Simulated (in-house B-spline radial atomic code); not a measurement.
Bi⁷⁺ (Z = 83, 76 electrons); electrons: [Xe] 4f14 5d8 (high spin). Theory: non-relativistic LDA (Slater, PW92), spin-polarised, spherical fractional occupations, point nucleus, basis-set limit (computed with an in-house B-spline radial code).

```
Z = 83
electrons = 76.0
configuration = [Xe] 4f14 5d8
hamiltonian = nr
method = lda,pw
spin_polarised = True
```

Launched within a batch that task.json describes:
```bash
python run_scf.py task.json out
```

Wanted: the number of electrons inside radius r (solid) and the radial density 4πr²ρ (dashed).

The count levels off at 76 electrons. Half of them lie within 0.338 bohr, 90 % within 1.04 bohr and 99 % within 1.72 bohr. The radial density has minima at 0.024, 0.095 and 0.26 bohr, where the count stands at 1.9, 11.5 and 30.7; these part the shells that the density resolves.

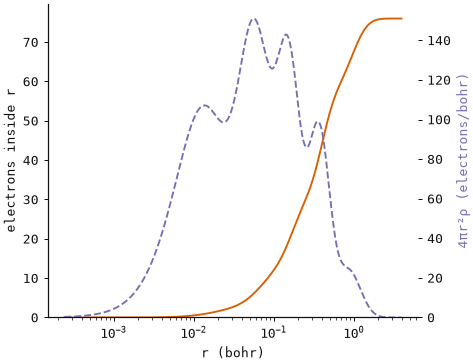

Time and hardware: the calculation behind this needed 0.26 s of wall time on one thread (processor not recorded).
